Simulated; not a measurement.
**AgB₃₂N₃₂: geometry relaxation (part 1 of 3)**

- system: AgB₃₂N₃₂ (defect cell, 65 atoms in the cell)
- method: DFT, PBEsol, PAW, plane waves

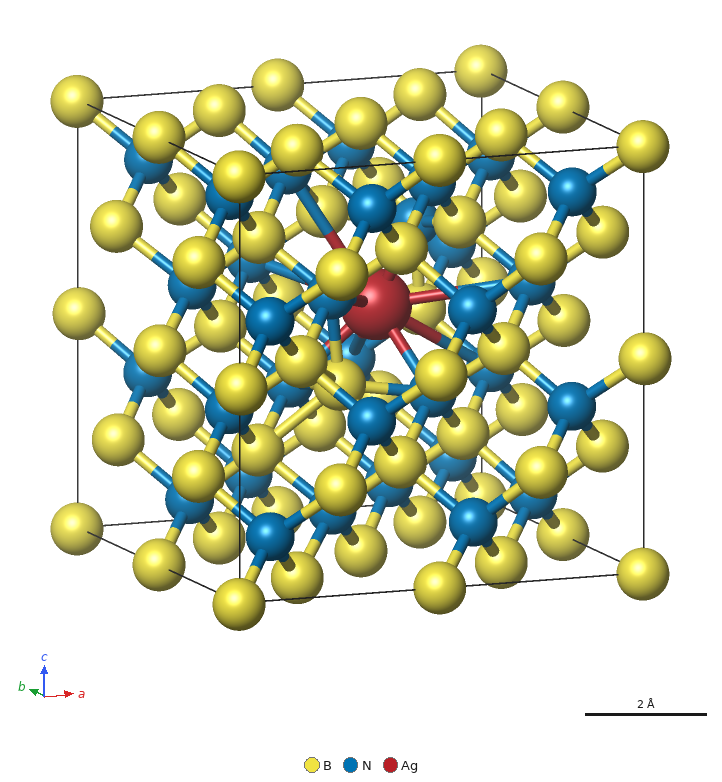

Fig. 1: The structure as given in the input (ball-and-stick view of the cell of the calculation, seen slightly off an axis). An atom can appear more than once, as a periodic image.

**The input**
```yaml
crystal:
  lattice:
    - [7.211591, 0.000000, 0.000000]
    - [0.000000, 7.211591, 0.000000]
    - [0.000000, 0.000000, 7.211591]
  atoms:
    - { symbol: B, position: [0.997687, 0.999725, 0.996928] }
    - { symbol: B, position: [0.002827, 0.999648, 0.500163] }
    - { symbol: B, position: [0.998853, 0.496244, 0.001626] }
    - { symbol: B, position: [0.003337, 0.501599, 0.501240] }
    - { symbol: B, position: [0.495165, 0.000885, 0.999923] }
    - { symbol: B, position: [0.498230, 0.999672, 0.497421] }
    - { symbol: B, position: [0.501700, 0.503459, 0.997489] }
    - { symbol: B, position: [0.411211, 0.410008, 0.409953], spin: 0.167 }
    - { symbol: B, position: [0.242016, 0.249394, 0.997870] }
    - { symbol: B, position: [0.251382, 0.248326, 0.503008] }
    - { symbol: B, position: [0.250716, 0.752263, 0.001323] }
    - { symbol: B, position: [0.252761, 0.749386, 0.497380] }
    - { symbol: B, position: [0.747458, 0.250362, 0.997633] }
    - { symbol: B, position: [0.753400, 0.249295, 0.497802] }
    - { symbol: B, position: [0.747134, 0.751513, 0.003702] }
    - { symbol: B, position: [0.747086, 0.752157, 0.502614] }
    - { symbol: B, position: [0.247283, 0.994818, 0.247961] }
    - { symbol: B, position: [0.252070, 0.998594, 0.750776] }
    - { symbol: B, position: [0.244577, 0.498228, 0.252534] }
    - { symbol: B, position: [0.246995, 0.498496, 0.749641] }
    - { symbol: B, position: [0.747572, 0.002771, 0.252055] }
    - { symbol: B, position: [0.747651, 0.004904, 0.750950] }
    - { symbol: B, position: [0.752489, 0.498368, 0.255293] }
    - { symbol: B, position: [0.745819, 0.501746, 0.749660], spin: 0.167 }
    - { symbol: B, position: [0.997069, 0.247996, 0.252625] }
    - { symbol: B, position: [0.998268, 0.248943, 0.752694] }
    - { symbol: B, position: [0.000029, 0.750847, 0.249111] }
    - { symbol: B, position: [0.998273, 0.757130, 0.747495] }
    - { symbol: B, position: [0.497756, 0.249900, 0.250033] }
    - { symbol: B, position: [0.500344, 0.249638, 0.749813] }
    - { symbol: B, position: [0.498840, 0.750824, 0.247694] }
    - { symbol: B, position: [0.504590, 0.749546, 0.747870], spin: 0.167 }
    - { symbol: N, position: [0.125690, 0.126084, 0.123918] }
    - { symbol: N, position: [0.125883, 0.128027, 0.627480] }
    - { symbol: N, position: [0.126570, 0.625884, 0.122239] }
    - { symbol: N, position: [0.131558, 0.622702, 0.624235] }
    - { symbol: N, position: [0.627182, 0.123351, 0.122956] }
    - { symbol: N, position: [0.626752, 0.127329, 0.618609] }
    - { symbol: N, position: [0.620680, 0.626095, 0.126882] }
    - { symbol: N, position: [0.722083, 0.717148, 0.714610], spin: 0.167 }
    - { symbol: N, position: [0.377697, 0.371733, 0.124677] }
    - { symbol: N, position: [0.375546, 0.375460, 0.627197] }
    - { symbol: N, position: [0.374074, 0.881507, 0.120000] }
    - { symbol: N, position: [0.375909, 0.872996, 0.625092] }
    - { symbol: N, position: [0.876434, 0.376292, 0.124627] }
    - { symbol: N, position: [0.871394, 0.373719, 0.625596] }
    - { symbol: N, position: [0.878739, 0.879332, 0.123870] }
    - { symbol: N, position: [0.875250, 0.875895, 0.624178] }
    - { symbol: N, position: [0.376891, 0.126264, 0.376332] }
    - { symbol: N, position: [0.377873, 0.126124, 0.873770] }
    - { symbol: N, position: [0.375234, 0.629225, 0.376338] }
    - { symbol: N, position: [0.369173, 0.627533, 0.875979] }
    - { symbol: N, position: [0.871877, 0.125322, 0.376212] }
    - { symbol: N, position: [0.873923, 0.127590, 0.877139] }
    - { symbol: N, position: [0.872119, 0.627754, 0.377532] }
    - { symbol: N, position: [0.870688, 0.623041, 0.874030] }
    - { symbol: N, position: [0.125350, 0.377719, 0.376526] }
    - { symbol: N, position: [0.125971, 0.377212, 0.877506] }
    - { symbol: N, position: [0.122818, 0.875276, 0.375479] }
    - { symbol: N, position: [0.125558, 0.876749, 0.873346] }
    - { symbol: N, position: [0.627504, 0.376640, 0.380134], spin: 0.167 }
    - { symbol: N, position: [0.624231, 0.372898, 0.875015] }
    - { symbol: N, position: [0.624672, 0.870977, 0.375874] }
    - { symbol: N, position: [0.625626, 0.876334, 0.872169] }
    - { symbol: Ag, position: [0.561782, 0.559565, 0.560403], spin: 0.167 }
  symmetry: { detect: false }
kpoints:
  mp_grid: { grid: [1, 1, 1], shift: [0.25, 0.25, 0.25] }
hamiltonian:
  xc: pbesol
magnetization:
  spin_polarized: true
scf:
  occupations: { method: fermi_dirac, width: 0.01 }
relax:
  f_tol: 0.03
  max_steps: 80
  escape_saddle: false
  adjacent_minimum: "off"
output:
  forces: true
  eigenvalues: true
  populations: true
  write_density: true
  write_potential: true
  elf: true
  volumetric_format: npy
```

Launched with:
```bash
dft run in.yaml --threads 4 --pin off --max-ram 42750MiB --runs-dir r --events-out ev --progress --plain --backend cuda --devices 0, --max-vram 37GiB
```

**The program's output**
```
Pseudopotentials: kind: paw
Functional definition: PBEsol
  exchange = pbesol_x
  correlation = pbesol_c
Crystal: 65 atoms, lattice volume = 375.054 Å³
Basis set: ecut = 420 eV, 7249 PW (Γ), exchange–correlation on 100×100×100 points (8 copies of the dense FFT grid, shifted against one another)
Bands: 204, of which v1, the nominal top of the filled ones, is band 138 counted from 1 (137 counted from 0)
Symmetry: 1 space group operations
k-points: 1
Non-local potential: B, projectors of the file, l = 0: 2, l = 1: 2, l = 2: 1
Non-local potential: N, projectors of the file, l = 0: 2, l = 1: 2, l = 2: 1
Non-local potential: Ag, projectors of the file, l = 0: 3, l = 1: 2, l = 2: 2, l = 3: 1
PAW form: soft (Blöchl's): semilocal exchange-correlation on the pseudo side does not see the compensation charge
PAW frozen core: B, regenerated for the run's functional, and the local potential with it (the file was generated under x = pbe(κ = 0.804, μ = 0.2195149727645171), c = pbe(β = 0.06672455060314922))
PAW frozen core: N, regenerated for the run's functional, and the local potential with it (the file was generated under x = pbe(κ = 0.804, μ = 0.2195149727645171), c = pbe(β = 0.06672455060314922))
PAW frozen core: Ag, regenerated for the run's functional, and the local potential with it (the file was generated under x = pbe(κ = 0.804, μ = 0.2195149727645171), c = pbe(β = 0.06672455060314922))
PAW one-centre angular grid: B, 110 points (default); XC on 64 Gauss nodes
PAW one-centre angular grid: N, 110 points (default); XC on 64 Gauss nodes
PAW one-centre angular grid: Ag, 590 points (default); XC on 64 Gauss nodes
Initial density: superposition of atomic densities (chi_scale 0.1, normalization cell, long waves kept (reshape's long-wave potential 0.40 eV rms))
Starting moments: Σ|m| = 1.002 μB on 6 of 65 sites
Initial wavefunctions: pseudopotential atomic-orbital guess
Functional: x = pbesol(κ = 0.804, μ = 0.12345679012345678), c = pbesol(β = 0.046)
SCF iter   1: F=—  HF=-24593.856364 eV  |F-HF|=—  |Δ(HF+E_count)|=         —  Δρ=7.01e-2 (↑6.98e-2 ↓7.01e-2)  dr2=6.37e1  dr2_m=2.15e-1  M=0.986 μB ∫|m|=1.033 μB  β_m=0.30  ethr=3.10e-3  ⟨swp⟩=6.0  Hψ=1611  notcnv=0  defer=104
preconditioner: auto → Resta (q_TF=auto, 2.591 Å⁻¹)  ε∞=4.1  [insulator: Δε(μ)=0.099 eV  Ē_g=17.909 eV  σ=0.010 eV  W_gap=0.99  n_scr=92 (ndim 8)  ℏωp=31.3 eV  f_vac=0.000  D(μ)=1.41/eV (n_scr^D=0)  ε∞_Penn≈4.1]
spin=Collinear: Resta preconditioning applied to the charge; magnetization (m = ρ↑ − ρ↓) channel mixes plain (no charge-response kernel on spin).
SCF iter   2: F=—  HF=-24580.606849 eV  |F-HF|=—  |Δ(HF+E_count)|=    1.32e1  Δρ=4.46e-2 (↑4.46e-2 ↓4.46e-2)  dr2=2.46e1  dr2_m=1.15e-1  M=1.000 μB ∫|m|=1.040 μB  β_m=0.30  ethr=3.10e-3  ⟨swp⟩=2.0  Hψ=686  notcnv=0  defer=120
SCF iter   3: F=—  HF=-24573.259673 eV  |F-HF|=—  |Δ(HF+E_count)|=    7.35e0  Δρ=1.92e-2 (↑1.92e-2 ↓1.88e-2)  dr2=3.10e0  dr2_m=5.30e-2  M=1.000 μB ∫|m|=1.036 μB  β_m=0.30  ethr=3.10e-3  ⟨swp⟩=3.0  Hψ=581  notcnv=0  defer=120
SCF iter   4: F=—  HF=-24572.436874 eV  |F-HF|=—  |Δ(HF+E_count)|=   8.23e-1  Δρ=4.47e-3 (↑3.88e-3 ↓4.47e-3)  dr2=9.98e-2  dr2_m=2.76e-2  M=1.000 μB ∫|m|=1.036 μB  β_m=0.30  ethr=1.13e-3  ⟨swp⟩=4.0  Hψ=768  notcnv=0  defer=114
SCF iter   5: F=—  HF=-24572.455986 eV  |F-HF|=—  |Δ(HF+E_count)|=   1.91e-2  Δρ=3.08e-3 (↑2.80e-3 ↓3.08e-3)  dr2=3.74e-2  dr2_m=1.57e-2  M=1.000 μB ∫|m|=1.037 μB  β_m=0.30  ethr=3.63e-5  ⟨swp⟩=2.5  Hψ=315  notcnv=0  defer=114
SCF iter   6: F=—  HF=-24572.473998 eV  |F-HF|=—  |Δ(HF+E_count)|=   1.80e-2  Δρ=1.90e-3 (↑1.90e-3 ↓1.72e-3)  dr2=3.13e-3  dr2_m=9.27e-3  M=1.000 μB ∫|m|=1.040 μB  β_m=0.30  ethr=1.36e-5  ⟨swp⟩=3.0  Hψ=604  notcnv=0  defer=114
SCF iter   7: F=—  HF=-24572.480899 eV  |F-HF|=—  |Δ(HF+E_count)|=   6.90e-3  Δρ=1.27e-3 (↑1.25e-3 ↓1.27e-3)  dr2=5.43e-4  dr2_m=5.24e-3  M=1.000 μB ∫|m|=1.041 μB  β_m=0.30  ethr=1.14e-6  ⟨swp⟩=3.0  Hψ=704  notcnv=0  defer=114
Mixer restart at iter 7: flushing history
spin-set hold released at iteration 7 (site moments contracting): the magnetisation degrees of freedom join the quasi-Newton model from the next iteration; the mixer history was flushed
SCF iter   8: F=—  HF=-24572.483949 eV  |F-HF|=—  |Δ(HF+E_count)|=   3.05e-3  Δρ=9.50e-4 (↑9.50e-4 ↓9.40e-4)  dr2=2.30e-4  dr2_m=2.96e-3  M=1.000 μB ∫|m|=1.043 μB  β_m=0.65  ethr=1.97e-7  ⟨swp⟩=3.0  Hψ=572  notcnv=0  defer=114
SCF iter   9: F=—  HF=-24572.488083 eV  |F-HF|=—  |Δ(HF+E_count)|=   4.13e-3  Δρ=8.24e-5 (↑7.68e-5 ↓8.24e-5)  dr2=3.62e-5  dr2_m=1.23e-5  M=1.000 μB ∫|m|=1.049 μB  β_m=0.63  ethr=8.35e-8  ⟨swp⟩=3.0  Hψ=779  notcnv=0  defer=114
SCF iter  10: F=—  HF=-24572.488089 eV  |F-HF|=—  |Δ(HF+E_count)|=   5.55e-6  Δρ=3.44e-5 (↑2.56e-5 ↓3.44e-5)  dr2=2.56e-6  dr2_m=2.35e-6  M=1.000 μB ∫|m|=1.050 μB  β_m=0.76  ethr=8.18e-9  ⟨swp⟩=22.5  Hψ=4394  notcnv=0
SCF iter  11: F=—  HF=-24572.488090 eV  |F-HF|=—  |Δ(HF+E_count)|=   1.95e-6  Δρ=1.22e-5 (↑1.22e-5 ↓9.02e-6)  dr2=1.16e-6  dr2_m=1.62e-7  M=1.000 μB ∫|m|=1.049 μB  β_m=0.72  ethr=9.30e-10  ⟨swp⟩=10.5  Hψ=2609  notcnv=0
SCF iter  12: F=-24572.488090 eV  HF=-24572.488090 eV  |F-HF|=8.42e-8  |Δ(HF+E_count)|=   5.43e-8  Δρ=4.27e-6 (↑2.72e-6 ↓4.27e-6)  dr2=1.20e-7  dr2_m=2.19e-8  M=1.000 μB ∫|m|=1.049 μB  ethr=4.20e-10  ⟨swp⟩=10.5  Hψ=2458  notcnv=0
SCF 1 converged in 12 iterations: F = -24572.488090 eV  dr2 = 1.20e-7
  greatest PAW one-centre occupation: 1.000 electrons in one spin orbital (limit 2), on the Ag atom at site 64 (counted from 0), in its partial waves of l = 0
relax step   1: F+E_penalty+E_count = -24572.48809033 eV  Δ(F+E_penalty+E_count) = +0.000e0 eV  max|allowed force component| = 1.062e1 eV/Å  Δτ_max = 0.0000 Å  (12 SCF iters, dr2 threshold 2.25e-5 eV, accepted)
Initial density: handed on by an earlier stage of this run
Starting moments: Σ|m| = 1.002 μB on 6 of 65 sites; this step starts from the density that it was given
Initial wavefunctions: those handed on with the density
iter 1 solved again at ethr=3.27e-4 eV; its pass at ethr=3.10e-3 eV (dr2=9.00e-1 eV) is discarded
SCF iter   1: F=—  HF=-24580.368312 eV  |F-HF|=—  |Δ(HF+E_count)|=         —  Δρ=9.40e-3 (↑9.31e-3 ↓9.40e-3)  dr2=8.97e-1  dr2_m=2.09e-3  M=1.000 μB ∫|m|=1.052 μB  β_m=0.30  ethr=3.27e-4  ⟨swp⟩=1.0  Hψ=1450  notcnv=0  defer=120
preconditioner: auto → Resta (q_TF=auto, 2.591 Å⁻¹)  ε∞=4.2  [insulator: Δε(μ)=0.895 eV  Ē_g=17.470 eV  σ=0.010 eV  W_gap=1.00  n_scr=92 (ndim 8)  ℏωp=31.3 eV  f_vac=0.000  D(μ)=0.00/eV (n_scr^D=0)  ε∞_Penn≈4.2]
spin=Collinear: Resta preconditioning applied to the charge; magnetization (m = ρ↑ − ρ↓) channel mixes plain (no charge-response kernel on spin).
SCF iter   2: F=—  HF=-24580.204581 eV  |F-HF|=—  |Δ(HF+E_count)|=   1.64e-1  Δρ=6.02e-3 (↑5.95e-3 ↓6.02e-3)  dr2=3.11e-1  dr2_m=1.13e-3  M=1.000 μB ∫|m|=1.053 μB  β_m=0.50  ethr=3.26e-4  ⟨swp⟩=2.0  Hψ=308  notcnv=0  defer=120
SCF iter   3: F=—  HF=-24580.123731 eV  |F-HF|=—  |Δ(HF+E_count)|=   8.08e-2  Δρ=1.70e-3 (↑1.67e-3 ↓1.70e-3)  dr2=1.98e-2  dr2_m=1.29e-4  M=1.000 μB ∫|m|=1.052 μB  β_m=0.59  ethr=1.13e-4  ⟨swp⟩=3.0  Hψ=688  notcnv=0  defer=120
SCF iter   4: F=—  HF=-24580.120035 eV  |F-HF|=—  |Δ(HF+E_count)|=   3.70e-3  Δρ=3.35e-4 (↑3.31e-4 ↓3.35e-4)  dr2=1.16e-3  dr2_m=6.37e-6  M=1.000 μB ∫|m|=1.052 μB  β_m=0.66  ethr=7.20e-6  ⟨swp⟩=2.0  Hψ=501  notcnv=0  defer=120
SCF iter   5: F=—  HF=-24580.119928 eV  |F-HF|=—  |Δ(HF+E_count)|=   1.07e-4  Δρ=1.19e-4 (↑1.19e-4 ↓1.19e-4)  dr2=1.60e-4  dr2_m=4.92e-7  M=1.000 μB ∫|m|=1.052 μB  β_m=0.66  ethr=4.23e-7  ⟨swp⟩=2.0  Hψ=499  notcnv=0  defer=120
relax step   2: F+E_penalty+E_count = -24580.11990897 eV  Δ(F+E_penalty+E_count) = -7.632e0 eV  max|allowed force component| = 5.051e0 eV/Å  Δτ_max = 0.1398 Å  (6 SCF iters, dr2 threshold 1.00e-4 eV, accepted)
preconditioner: auto → Resta (q_TF=auto, 2.591 Å⁻¹)  ε∞=4.2  [insulator: Δε(μ)=0.982 eV  Ē_g=17.490 eV  σ=0.010 eV  W_gap=1.00  n_scr=92 (ndim 8)  ℏωp=31.3 eV  f_vac=0.000  D(μ)=0.00/eV (n_scr^D=0)  ε∞_Penn≈4.2]
spin=Collinear: Resta preconditioning applied to the charge; magnetization (m = ρ↑ − ρ↓) channel mixes plain (no charge-response kernel on spin).
relax step   3: F+E_penalty+E_count = -24582.24941870 eV  Δ(F+E_penalty+E_count) = -2.130e0 eV  max|allowed force component| = 2.098e0 eV/Å  Δτ_max = 0.1785 Å  (5 SCF iters, dr2 threshold 1.00e-4 eV, accepted)
preconditioner: auto → Resta (q_TF=auto, 2.591 Å⁻¹)  ε∞=4.2  [insulator: Δε(μ)=1.007 eV  Ē_g=17.458 eV  σ=0.010 eV  W_gap=1.00  n_scr=92 (ndim 8)  ℏωp=31.3 eV  f_vac=0.000  D(μ)=0.00/eV (n_scr^D=0)  ε∞_Penn≈4.2]
spin=Collinear: Resta preconditioning applied to the charge; magnetization (m = ρ↑ − ρ↓) channel mixes plain (no charge-response kernel on spin).
relax step   4: F+E_penalty+E_count = -24582.39251040 eV  Δ(F+E_penalty+E_count) = -1.431e-1 eV  max|allowed force component| = 4.043e-1 eV/Å  Δτ_max = 0.0548 Å  (5 SCF iters, dr2 threshold 1.00e-4 eV, accepted)
preconditioner: auto → Resta (q_TF=auto, 2.591 Å⁻¹)  ε∞=4.2  [insulator: Δε(μ)=0.973 eV  Ē_g=17.449 eV  σ=0.010 eV  W_gap=1.00  n_scr=92 (ndim 8)  ℏωp=31.3 eV  f_vac=0.000  D(μ)=0.00/eV (n_scr^D=0)  ε∞_Penn≈4.2]
spin=Collinear: Resta preconditioning applied to the charge; magnetization (m = ρ↑ − ρ↓) channel mixes plain (no charge-response kernel on spin).
relax step   5: F+E_penalty+E_count = -24582.44251831 eV  Δ(F+E_penalty+E_count) = -5.001e-2 eV  max|allowed force component| = 5.953e-1 eV/Å  Δτ_max = 0.0861 Å  (6 SCF iters, dr2 threshold 1.02e-5 eV, accepted)
preconditioner: auto → Resta (q_TF=auto, 2.591 Å⁻¹)  ε∞=4.2  [insulator: Δε(μ)=0.940 eV  Ē_g=17.444 eV  σ=0.010 eV  W_gap=1.00  n_scr=92 (ndim 8)  ℏωp=31.3 eV  f_vac=0.000  D(μ)=0.00/eV (n_scr^D=0)  ε∞_Penn≈4.2]
spin=Collinear: Resta preconditioning applied to the charge; magnetization (m = ρ↑ − ρ↓) channel mixes plain (no charge-response kernel on spin).
```

The PBEsol relaxation behind this (65 atoms in its input) needed 42 s of wall time on one NVIDIA H100 GPU, with 4 threads of AMD EPYC 7R13. The host was shared, and the program was a development build.
